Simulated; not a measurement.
# B3Ru2: what a guessed cell relaxes into, part 2 of 3

The task: take a trial cell of B3Ru2 to zero force and stress.

DFT PBE, scalar-relativistic, plane waves, PAW. The steps go on from the part before.

## 3. A loose first relaxation

Contents of input.yaml:

```yaml
crystal:
  lattice:
    - [3.20175981, 0.0, 0.0]
    - [-1.6008799, 2.77280533, 0.0]
    - [0.0, 0.0, 4.98975565]
  atoms:
    - { symbol: B, position: [0.24999999, 0.24999999, 0.0] }
    - { symbol: B, position: [0.75000001, 0.0, 0.0] }
    - { symbol: B, position: [0.0, 0.75000001, 0.0] }
    - { symbol: Ru, position: [0.33333333, 0.66666667, 0.25] }
    - { symbol: Ru, position: [0.66666667, 0.33333333, 0.75] }
basis:
  ecutwfc: 420
kpoints:
  mp_grid: { grid: [6, 6, 4] }
hamiltonian:
  xc: pbe
scf:
  occupations: { method: gaussian, width: 0.1 }
  lower_state_search: "off"
output:
  forces: true
  stress: true
  eigenvalues: true
relax:
  adjacent_minimum: "off"
  f_tol: 0.04
  max_steps: 70
  cell: { stress_tol: 0.4 }
```

Started as:

```sh
> dft run input.yaml --threads 1 --pin off --max-ram 2560MiB --backend cpu --events-out ev --progress --plain --runs-dir out
```

The log of the run:

```text
Warning: RAYON_NUM_THREADS=1 ignored (pool sized by the plan → 1); use --threads N
Engine: dft, x86_64-unknown-linux-gnu
Pseudopotentials: kind: paw
Pseudopotential: B, paw, valence charge 3, recommended cutoff 420 eV (normal), B.paw
Pseudopotential: Ru, paw, valence charge 16, recommended cutoff 420 eV (normal), Ru.paw
Functional definition: PBE
  parameter kappa = 0.804
  parameter beta = 0.06672455060314922
  exchange = pbe_x(kappa = kappa, mu = beta*pi^2/3)
  correlation = pbe_c(beta = beta)
Crystal: 5 atoms, lattice volume = 44.298 Å³
Basis set: ecut = 420 eV, 881 PW (Γ), exchange–correlation on 48×48×72 points (8 copies of the dense FFT grid, shifted against one another)
Bands: 26, of which v1, the nominal top of the filled ones, is band 21 counted from 1 (20 counted from 0)
Symmetry: 6 space group operations
Space group: P321 (ITA 150), of the structure as read, at distance tolerance 3.5e-5 Å
k-points: 24 of 144 (time reversal used)
Non-local potential: B, projectors of the file, l = 0: 2, l = 1: 2, l = 2: 1
Non-local potential: Ru, projectors of the file, l = 0: 3, l = 1: 2, l = 2: 2, l = 3: 1
PAW form: soft (Blöchl's): semilocal exchange-correlation on the pseudo side does not see the compensation charge
PAW one-centre angular grid: B, 110 points (default); XC on 64 Gauss nodes
PAW one-centre angular grid: Ru, 590 points (default); XC on 64 Gauss nodes
Initial density: superposition of atomic densities (neutral atoms: chi_scale 0, normalization atom), corrected by the library's trained network
Initial wavefunctions: pseudopotential atomic-orbital guess
Functional: x = pbe(κ = 0.804, μ = 0.2195149727645171), c = pbe(β = 0.06672455060314922)
SCF iter   1: F=—  HF=-12211.247119 eV  |F-HF|=—  |Δ(HF+E_count)|=         —  Δρ=2.30e-2  dr2=1.55e-1  ethr=1.77e-3  ⟨swp⟩=5.8  Hψ=2788  notcnv=0
preconditioner: auto → Kerker (q_TF=auto, 2.693 Å⁻¹)  [metal: Δε(μ)=0.034 eV  Ē_g=9.163 eV  σ=0.100 eV  W_gap=0.19  n_scr=22 (ndim 8)  ℏωp=27.9 eV  f_vac=0.000  D(μ)=2.41/eV (n_scr^D=22)]
SCF iter   2: F=—  HF=-12211.227821 eV  |F-HF|=—  |Δ(HF+E_count)|=   1.93e-2  Δρ=1.29e-2  dr2=5.90e-2  ethr=3.77e-4  ⟨swp⟩=1.0  Hψ=818  notcnv=0  defer=1
SCF iter   3: F=—  HF=-12211.207816 eV  |F-HF|=—  |Δ(HF+E_count)|=   2.00e-2  Δρ=1.90e-3  dr2=1.70e-3  ethr=1.44e-4  ⟨swp⟩=2.0  Hψ=1000  notcnv=0  defer=2
SCF iter   4: F=—  HF=-12211.207724 eV  |F-HF|=—  |Δ(HF+E_count)|=   9.18e-5  Δρ=4.72e-4  dr2=1.63e-4  ethr=4.14e-6  ⟨swp⟩=2.5  Hψ=1092  notcnv=0  defer=2
SCF iter   5: F=—  HF=-12211.207715 eV  |F-HF|=—  |Δ(HF+E_count)|=   9.22e-6  Δρ=1.48e-4  dr2=1.31e-5  ethr=3.99e-7  ⟨swp⟩=2.4  Hψ=866  notcnv=0  defer=2
SCF iter   6: F=—  HF=-12211.207731 eV  |F-HF|=—  |Δ(HF+E_count)|=   1.61e-5  Δρ=4.72e-5  dr2=7.14e-7  ethr=3.20e-8  ⟨swp⟩=2.4  Hψ=893  notcnv=0  defer=4
SCF iter   7: F=-12211.207731 eV  HF=-12211.207731 eV  |F-HF|=1.50e-9  |Δ(HF+E_count)|=   1.76e-8  Δρ=1.18e-5  dr2=4.74e-8  ethr=2.44e-10  ⟨swp⟩=9.8  Hψ=2995  notcnv=0
SCF 1 converged in 7 iterations: F = -12211.207731 eV  dr2 = 4.74e-8
relax step   1: F+E_penalty+E_count = -12211.20773084 eV  Δ(F+E_penalty+E_count) = +0.000e0 eV  max|allowed force component| = 1.772e1 eV/Å  Δτ_max = 0.0000 Å  P = +151.127 GPa  Ω = 44.298 Å³  (7 SCF iters, dr2 threshold 1.00e-7 eV, accepted)
Crystal: 5 atoms, lattice volume = 49.731 Å³
Basis set: ecut = 420 eV, 953 PW (Γ), exchange–correlation on 48×48×72 points (8 copies of the dense FFT grid, shifted against one another)
Initial density: handed on by an earlier stage of this run
Initial wavefunctions: those handed on with the density
SCF iter   1: F=—  HF=-12218.886719 eV  |F-HF|=—  |Δ(HF+E_count)|=         —  Δρ=6.62e-2  dr2=5.92e0  ethr=3.10e-3  ⟨swp⟩=6.0  Hψ=2740  notcnv=0
preconditioner: auto → Kerker (q_TF=auto, 2.642 Å⁻¹)  [metal: Δε(μ)=0.079 eV  Ē_g=7.858 eV  σ=0.100 eV  W_gap=0.42  n_scr=22 (ndim 8)  ℏωp=26.3 eV  f_vac=0.000  D(μ)=3.30/eV (n_scr^D=34)]
SCF iter   2: F=—  HF=-12218.209088 eV  |F-HF|=—  |Δ(HF+E_count)|=   6.78e-1  Δρ=3.88e-2  dr2=2.27e0  ethr=3.10e-3  ⟨swp⟩=2.0  Hψ=913  notcnv=0  defer=20
SCF iter   3: F=—  HF=-12217.778558 eV  |F-HF|=—  |Δ(HF+E_count)|=   4.31e-1  Δρ=5.50e-3  dr2=2.50e-2  ethr=3.10e-3  ⟨swp⟩=2.5  Hψ=1023  notcnv=0  defer=20
SCF iter   4: F=—  HF=-12217.773287 eV  |F-HF|=—  |Δ(HF+E_count)|=   5.27e-3  Δρ=1.53e-3  dr2=1.05e-3  ethr=6.09e-5  ⟨swp⟩=2.6  Hψ=1182  notcnv=0  defer=18
SCF iter   5: F=—  HF=-12217.773265 eV  |F-HF|=—  |Δ(HF+E_count)|=   2.15e-5  Δρ=6.20e-4  dr2=2.39e-4  ethr=2.57e-6  ⟨swp⟩=2.3  Hψ=1037  notcnv=0  defer=18
SCF iter   6: F=—  HF=-12217.773253 eV  |F-HF|=—  |Δ(HF+E_count)|=   1.25e-5  Δρ=1.55e-4  dr2=1.34e-5  ethr=5.83e-7  ⟨swp⟩=2.0  Hψ=834  notcnv=0  defer=18
SCF iter   7: F=—  HF=-12217.773254 eV  |F-HF|=—  |Δ(HF+E_count)|=   1.40e-6  Δρ=4.47e-5  dr2=9.84e-7  ethr=3.27e-8  ⟨swp⟩=2.6  Hψ=1042  notcnv=0  defer=18
SCF iter   8: F=-12217.773254 eV  HF=-12217.773254 eV  |F-HF|=1.12e-8  |Δ(HF+E_count)|=   6.22e-8  Δρ=1.44e-5  dr2=6.23e-8  ethr=1.22e-9  ⟨swp⟩=9.0  Hψ=2935  notcnv=0
SCF 2 converged in 8 iterations: F = -12217.773254 eV  dr2 = 6.23e-8
relax step   2: F+E_penalty+E_count = -12217.77325438 eV  Δ(F+E_penalty+E_count) = -6.566e0 eV  max|allowed force component| = 8.632e0 eV/Å  Δτ_max = 0.1073 Å  P = +62.856 GPa  Ω = 49.731 Å³  energy of the carried Pulay correction = -7.501e-3 eV  (8 SCF iters, dr2 threshold 5.00e-7 eV, accepted)
Crystal: 5 atoms, lattice volume = 53.106 Å³
Basis set: ecut = 420 eV, 1085 PW (Γ), exchange–correlation on 48×48×72 points (8 copies of the dense FFT grid, shifted against one another)
SCF iter   1: F=—  HF=-12221.801601 eV  |F-HF|=—  |Δ(HF+E_count)|=         —  Δρ=6.05e-2  dr2=6.33e0  ethr=3.10e-3  ⟨swp⟩=6.0  Hψ=2709  notcnv=0
preconditioner: auto → Kerker (q_TF=auto, 2.613 Å⁻¹)  [metal: Δε(μ)=0.032 eV  Ē_g=7.130 eV  σ=0.100 eV  W_gap=0.18  n_scr=22 (ndim 8)  ℏωp=25.5 eV  f_vac=0.000  D(μ)=3.57/eV (n_scr^D=34)]
SCF iter   2: F=—  HF=-12221.165378 eV  |F-HF|=—  |Δ(HF+E_count)|=   6.36e-1  Δρ=3.55e-2  dr2=2.46e0  ethr=3.10e-3  ⟨swp⟩=2.0  Hψ=908  notcnv=0  defer=11
SCF iter   3: F=—  HF=-12220.742230 eV  |F-HF|=—  |Δ(HF+E_count)|=   4.23e-1  Δρ=5.50e-3  dr2=2.29e-2  ethr=3.10e-3  ⟨swp⟩=2.2  Hψ=1015  notcnv=0  defer=11
SCF iter   4: F=—  HF=-12220.736335 eV  |F-HF|=—  |Δ(HF+E_count)|=   5.89e-3  Δρ=1.61e-3  dr2=1.79e-3  ethr=5.59e-5  ⟨swp⟩=2.5  Hψ=1095  notcnv=0  defer=11
SCF iter   5: F=—  HF=-12220.736213 eV  |F-HF|=—  |Δ(HF+E_count)|=   1.22e-4  Δρ=9.00e-4  dr2=4.39e-4  ethr=4.37e-6  ⟨swp⟩=2.2  Hψ=909  notcnv=0  defer=11
SCF iter   6: F=—  HF=-12220.736151 eV  |F-HF|=—  |Δ(HF+E_count)|=   6.21e-5  Δρ=1.42e-4  dr2=1.34e-5  ethr=1.07e-6  ⟨swp⟩=2.2  Hψ=837  notcnv=0  defer=11
SCF iter   7: F=—  HF=-12220.736151 eV  |F-HF|=—  |Δ(HF+E_count)|=   4.62e-7  Δρ=3.94e-5  dr2=1.00e-6  ethr=3.27e-8  ⟨swp⟩=2.4  Hψ=990  notcnv=0  defer=11
SCF iter   8: F=-12220.736151 eV  HF=-12220.736151 eV  |F-HF|=7.15e-9  |Δ(HF+E_count)|=   3.99e-8  Δρ=1.02e-5  dr2=5.32e-8  ethr=1.22e-9  ⟨swp⟩=7.3  Hψ=2648  notcnv=0
SCF 3 converged in 8 iterations: F = -12220.736151 eV  dr2 = 5.32e-8
relax step   3: F+E_penalty+E_count = -12220.73615126 eV  Δ(F+E_penalty+E_count) = -2.963e0 eV  max|allowed force component| = 2.576e0 eV/Å  Δτ_max = 0.1295 Å  P = +12.396 GPa  Ω = 53.106 Å³  energy of the carried Pulay correction = -1.174e-2 eV  (8 SCF iters, dr2 threshold 5.00e-7 eV, accepted)
[... from here on, the SCF cycles and remarks between the steps are left out ...]
relax step   4: F+E_penalty+E_count = -12221.34429877 eV  Δ(F+E_penalty+E_count) = -6.081e-1 eV  max|allowed force component| = 1.632e0 eV/Å  Δτ_max = 0.0600 Å  P = +9.945 GPa  Ω = 50.735 Å³  energy of the carried Pulay correction = -8.793e-3 eV  (7 SCF iters, dr2 threshold 5.00e-7 eV, accepted)
relax step   5: F+E_penalty+E_count = -12221.74821527 eV  Δ(F+E_penalty+E_count) = -4.039e-1 eV  max|allowed force component| = 2.910e-1 eV/Å  Δτ_max = 0.0485 Å  P = +2.850 GPa  Ω = 49.981 Å³  energy of the carried Pulay correction = -7.826e-3 eV  (6 SCF iters, dr2 threshold 5.00e-7 eV, accepted)
relax step   6: F+E_penalty+E_count = -12221.89942604 eV  Δ(F+E_penalty+E_count) = -1.512e-1 eV  max|allowed force component| = 4.321e-1 eV/Å  Δτ_max = 0.0338 Å  P = -0.393 GPa  Ω = 49.463 Å³  energy of the carried Pulay correction = -7.150e-3 eV  (6 SCF iters, dr2 threshold 5.00e-7 eV, accepted)
relax step   7: F+E_penalty+E_count = -12221.92018055 eV  Δ(F+E_penalty+E_count) = -2.075e-2 eV  max|allowed force component| = 3.927e-1 eV/Å  Δτ_max = 0.0271 Å  P = -3.496 GPa  Ω = 49.289 Å³  energy of the carried Pulay correction = -6.923e-3 eV  (6 SCF iters, dr2 threshold 5.00e-7 eV, accepted)
relax step   8: F+E_penalty+E_count = -12221.93389417 eV  Δ(F+E_penalty+E_count) = -1.371e-2 eV  max|allowed force component| = 1.539e-1 eV/Å  Δτ_max = 0.0157 Å  P = +2.822 GPa  Ω = 47.891 Å³  energy of the carried Pulay correction = -5.058e-3 eV  (6 SCF iters, dr2 threshold 5.00e-7 eV, accepted)
relax step   9: F+E_penalty+E_count = -12221.94052035 eV  Δ(F+E_penalty+E_count) = -6.626e-3 eV  max|allowed force component| = 6.192e-2 eV/Å  Δτ_max = 0.0057 Å  P = -0.072 GPa  Ω = 48.579 Å³  energy of the carried Pulay correction = -5.983e-3 eV  (6 SCF iters, dr2 threshold 5.00e-7 eV, accepted)
relax step  10: F+E_penalty+E_count = -12221.94082325 eV  Δ(F+E_penalty+E_count) = -3.029e-4 eV  max|allowed force component| = 5.332e-2 eV/Å  Δτ_max = 0.0077 Å  P = -0.327 GPa  Ω = 48.509 Å³  energy of the carried Pulay correction = -5.889e-3 eV  (6 SCF iters, dr2 threshold 2.40e-7 eV, accepted)
relax step  11: F+E_penalty+E_count = -12221.94124681 eV  Δ(F+E_penalty+E_count) = -4.236e-4 eV  max|allowed force component| = 8.441e-4 eV/Å  Δτ_max = 0.0033 Å  P = +0.022 GPa  Ω = 48.494 Å³  energy of the carried Pulay correction = -5.870e-3 eV  (6 SCF iters, dr2 threshold 5.00e-7 eV, accepted)
relax step  12: F+E_penalty+E_count = -12222.02071733 eV  Δ(F+E_penalty+E_count) = -7.947e-2 eV  max|allowed force component| = 4.195e-2 eV/Å  Δτ_max = 0.0000 Å  P = +2.014 GPa  Ω = 48.494 Å³  stress off target by 5.64e0 GPa  SCF on the basis re-selected at this cell (its energy is not comparable with the rows above)  (6 SCF iters)
relax step  13: F+E_penalty+E_count = -12222.03436884 eV  Δ(F+E_penalty+E_count) = -1.365e-2 eV  max|allowed force component| = 3.240e-2 eV/Å  Δτ_max = 0.0058 Å  P = +0.534 GPa  Ω = 48.697 Å³  energy of the carried Pulay correction = -2.256e-4 eV  (6 SCF iters, dr2 threshold 5.00e-7 eV, accepted)
relax step  14: F+E_penalty+E_count = -12222.03501172 eV  Δ(F+E_penalty+E_count) = -6.429e-4 eV  max|allowed force component| = 8.218e-3 eV/Å  Δτ_max = 0.0013 Å  P = +0.056 GPa  Ω = 48.761 Å³  energy of the carried Pulay correction = -3.032e-4 eV  (6 SCF iters, dr2 threshold 5.00e-7 eV, accepted)
iter 1 solved again at ethr=1.73e-7 eV; its pass at ethr=3.10e-3 eV (dr2=7.11e-5 eV) is discarded
SCF iter   1: F=—  HF=-12222.035159 eV  |F-HF|=—  |Δ(HF+E_count)|=         —  Δρ=6.15e-5  dr2=2.14e-7  ethr=1.73e-7  ⟨swp⟩=3.5  Hψ=4395  notcnv=0
preconditioner: auto → Kerker (q_TF=auto, 2.651 Å⁻¹)  [metal: Δε(μ)=0.024 eV  Ē_g=7.351 eV  σ=0.100 eV  W_gap=0.13  n_scr=22 (ndim 8)  ℏωp=26.6 eV  f_vac=0.000  D(μ)=6.11/eV (n_scr^D=92)]
SCF iter   2: F=—  HF=-12222.035163 eV  |F-HF|=—  |Δ(HF+E_count)|=   3.72e-6  Δρ=3.07e-5  dr2=4.60e-8  ethr=5.23e-10  ⟨swp⟩=2.3  Hψ=997  notcnv=0
iter 3 did not close the SCF: its close was put off for the readings that it lacked (scf_convergence_deferred on its scf_iter line)
SCF iter   3: F=-12222.035163 eV  HF=-12222.035163 eV  |F-HF|=4.57e-9  |Δ(HF+E_count)|=   3.49e-7  Δρ=4.21e-6  dr2=1.56e-9  ethr=1.12e-10  ⟨swp⟩=2.5  Hψ=1043  notcnv=0
iter 4 did not close the SCF: its close was put off for the readings that it lacked (scf_convergence_deferred on its scf_iter line)
SCF iter   4: F=-12222.035163 eV  HF=-12222.035163 eV  |F-HF|=3.64e-12  |Δ(HF+E_count)|=   4.79e-9  Δρ=4.73e-7  dr2=5.77e-11  ethr=3.81e-12  ⟨swp⟩=2.2  Hψ=989  notcnv=0
iter 5 did not close the SCF: its close was put off for the readings that it lacked (scf_convergence_deferred on its scf_iter line)
SCF iter   5: F=-12222.035163 eV  HF=-12222.035163 eV  |F-HF|=3.64e-12  |Δ(HF+E_count)|=  1.82e-12  Δρ=1.43e-7  dr2=1.04e-11  ethr=1.00e-12  ⟨swp⟩=1.0  Hψ=624  notcnv=0
iter 6 did not close the SCF: its close was put off for the readings that it lacked (scf_convergence_deferred on its scf_iter line)
SCF iter   6: F=-12222.035163 eV  HF=-12222.035163 eV  |F-HF|=1.82e-12  |Δ(HF+E_count)|=  5.46e-12  Δρ=4.15e-8  dr2=6.63e-13  ethr=1.00e-12  ⟨swp⟩=1.0  Hψ=624  notcnv=0
SCF iter   7: F=-12222.035163 eV  HF=-12222.035163 eV  |F-HF|=1.82e-12  |Δ(HF+E_count)|=  3.64e-12  Δρ=6.94e-9  dr2=2.46e-14  ethr=1.00e-12  ⟨swp⟩=2.1  Hψ=1583  notcnv=0
SCF 15 converged in 7 iterations: F = -12222.035163 eV  dr2 = 2.46e-14
relax step  15: F+E_penalty+E_count = -12222.03516318 eV  Δ(F+E_penalty+E_count) = -1.515e-4 eV  max|allowed force component| = 8.306e-3 eV/Å  Δτ_max = 0.0000 Å  P = +0.054 GPa  Ω = 48.761 Å³  stress off target by 8.38e-2 GPa  SCF on the basis re-selected at this cell (its energy is not comparable with the rows above)  (7 SCF iters)
basis re-selected at this cell: Δ(F+E_penalty+E_count) = -1.515e-4 eV, ΔP = -0.002 GPa vs the last step (what re-selecting the basis moved, of the pressure what is left beyond the Pulay correction that the steps carried, after the strain that the cell walked since its last selection, with what the two solves' SCF thresholds leave and, on support functions, any second-order correction that the steps lacked; it is no measure of the basis error at this ecutwfc). This SCF's stress stands 8.38e-2 GPa from its target on what of the cell is left free (relax.cell.stress_tol is 4.00e-1 GPa) and its largest allowed force component is 8.31e-3 eV/Å (relax.f_tol is 4.00e-2 eV/Å): within both
SCF converged after 7 iterations
Free energy (F): -12222.035163 eV
Harris-Foulkes:  -12222.035163 eV  (|F-HF|=1.82e-12)
Internal energy: -12222.004614 eV  (E = F + TS)
E sigma→0 (E₀):  -12222.019889 eV
Entropy (-TS):   -0.030549 eV (-6.110 meV/atom)
Fermi energy:    17.591598 eV
--- Per-component energies (eV) ---
  E_band       = -199.687610
  E_kinetic    = 1184.151425
  E_local      = -3299.719500  (includes V_loc(G=0)·N_el)
  E_nonlocal   = 723.224562
  E_hartree    = 1119.912611
  E_xc         = -478.177749
  E_vxc        = -593.679722  (∫ρ·V_xc dr)
  E_paw        = -7158.846857  (= ΣΔE_a)
  E_vpaw       = -453.489228  (= ΣTr[D̂ρ^β])
  E_aug_tail   = -0.000369  (compensation charges beyond the density's cutoff)
  E_ewald      = -4312.548736
  E_smearing   = -0.030549  (= −TS)
  E_closure    = -0.000000  (closes the sum)
  Σ components = -12222.035163   (vs F -12222.035163, Δ=0.00e0)
--- Forces (eV/Å), atoms counted from 1 ---
  atom   1  B     -0.00415295    -0.00719312    -0.00000000
  atom   2  B      0.00830590    -0.00000000    -0.00000000
  atom   3  B     -0.00415295     0.00719312    -0.00000000
  atom   4  Ru    -0.00000000    -0.00000000     0.00156687
  atom   5  Ru     0.00000000    -0.00000000    -0.00156687
  max |Σ_I F_I| component: 7.98e-17 eV/Å
--- Stress (GPa, compression-positive) ---
        0.039141      -0.000000       0.000000
       -0.000000       0.039141      -0.000000
        0.000000      -0.000000       0.083833
  P = ⅓ Tr σ = 0.0540 GPa (0.540 kbar)
--- Band table (eV; the first three rows and the last of 24) ---
  k-point 0: bands = ["-54.9911", "-54.9316", "-25.2947", "-24.9538", "-24.8247", "-24.8247", "-24.7512", "-24.7512", "0.7284", "8.9726", "12.4301", "12.5164", "13.6475", "13.6475", "13.7746", "15.3101", "15.3101", "15.6742", "15.6742", "15.7581", "16.6850", "16.8096", "16.8096", "18.0821", "18.0821", "25.1040"]
  k-point 1: bands = ["-54.9911", "-54.9316", "-25.2928", "-24.9559", "-24.8249", "-24.8245", "-24.7514", "-24.7510", "0.7530", "8.6638", "12.5092", "12.8946", "13.5188", "13.7226", "13.9840", "15.2407", "15.3044", "15.3117", "15.5928", "16.0454", "16.5954", "17.2249", "17.2332", "17.3469", "18.3220", "23.1126"]
  k-point 2: bands = ["-54.9911", "-54.9316", "-25.2908", "-24.9579", "-24.8246", "-24.8246", "-24.7512", "-24.7512", "0.7782", "8.4052", "12.6614", "13.0182", "13.5782", "13.5782", "14.5280", "14.7222", "15.3205", "15.3205", "16.0197", "16.0197", "16.6232", "16.6232", "17.6661", "17.9267", "17.9267", "21.8058"]
  k-point 23: bands = ["-54.9341", "-54.9341", "-25.1530", "-25.1530", "-25.0196", "-24.8868", "-24.8868", "-24.8854", "5.3675", "5.3675", "5.4575", "12.6540", "13.4310", "13.4310", "14.4846", "14.8825", "14.8825", "16.5096", "17.4197", "17.5555", "17.5555", "19.4307", "19.7329", "19.7329", "23.8605", "23.8605"]
--- Relaxed structure (13 steps of the walk, 13 accepted, 2 SCFs on fresh bases) ---
  F+E_penalty+E_count = -12222.03516318 eV   max|allowed force component| = 8.306e-3 eV/Å   (the final SCF, on the basis selected at the relaxed cell)
  cell:  # Å, volume = 48.7614 Å³
    - [3.0294659556187127, -2.73140875753998e-9, 2.081904287154162e-17]
    - [-1.514732975443887, 2.62359447883161, -1.0409521419514885e-17]
    - [3.24452622942076e-17, -2.0095266047629212e-32, 6.134988383549019]
  atoms:
    - { symbol: B, position: [0.327088187335591, 0.327088187335591, -1.9721740757584482e-19] }
    - { symbol: B, position: [0.6729118126644089, -4.741265681485027e-18, -2.9430723742260423e-18] }
    - { symbol: B, position: [-5.551115123125783e-17, 0.6729118126644089, -1.9721741043454062e-19] }
    - { symbol: Ru, position: [0.33333333333333326, 0.6666666666666665, 0.32554188998895994] }
    - { symbol: Ru, position: [0.6666666666666665, 0.3333333333333333, 0.6744581100110402] }
```

It took 96 s on 1 thread of Intel Xeon at 2.50GHz (Skylake/Cascade Lake), shared host; peak memory 0.37 GiB.

Relaxation path:

| step | energy from step 1 (eV/cell) | largest force component (eV/Å) | pressure (GPa) | volume (Å³) |
| --- | --- | --- | --- | --- |
| 1 | 0.0000 | 17.7156 | 151.13 | 44.30 |
| 2 | -6.5655 | 8.6320 | 62.86 | 49.73 |
| 3 | -9.5284 | 2.5759 | 12.40 | 53.11 |
| 4 | -10.1366 | 1.6318 | 9.95 | 50.73 |
| 5 | -10.5405 | 0.2910 | 2.85 | 49.98 |
| 6 | -10.6917 | 0.4321 | -0.39 | 49.46 |
| 7 | -10.7124 | 0.3927 | -3.50 | 49.29 |
| 8 | -10.7262 | 0.1539 | 2.82 | 47.89 |
| 9 | -10.7328 | 0.0619 | -0.07 | 48.58 |
| 10 | -10.7331 | 0.0533 | -0.33 | 48.51 |
| 11 | -10.7335 | 0.0008 | 0.02 | 48.49 |
| 12 | -10.8130 | 0.0420 | 2.01 | 48.49 |
| 13 | -10.8266 | 0.0324 | 0.53 | 48.70 |
| 14 | -10.8273 | 0.0082 | 0.06 | 48.76 |
| 15 | -10.8274 | 0.0083 | 0.05 | 48.76 |

Step 1 is the start. Steps 12, 15 each repeat the geometry before them on a plane-wave basis chosen anew, so the energy can jump there without any move.

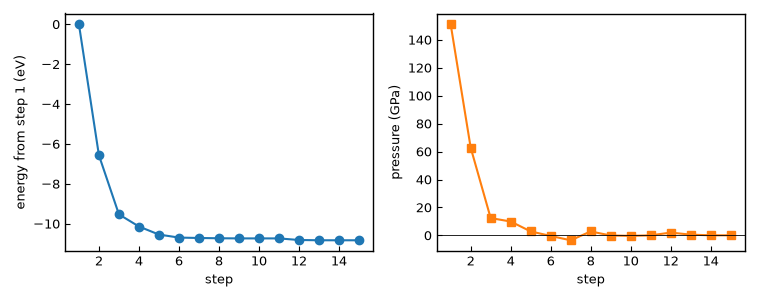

Energy and pressure along the relaxation.

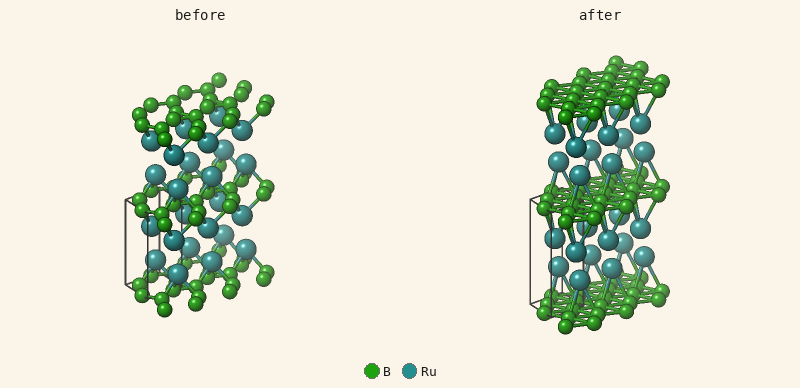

The structure before (left) and after (right) the relaxation, drawn at the same scale.

|  | before | after | change |
| --- | --- | --- | --- |
| a (Å) | 3.202 | 3.029 | -5.4 % |
| b (Å) | 3.202 | 3.029 | -5.4 % |
| c (Å) | 4.990 | 6.135 | +23.0 % |
| volume (Å³/atom) | 8.86 | 9.75 | +10.1 % |
| shortest distance (Å) | 1.386 | 1.716 | +23.8 % |
| space group (0.01 Å) | P321 | P321 | same |

The run keeps the 6 symmetry operations of the start, so it could not have lowered the symmetry.

(Continued in part 3 of 3.)
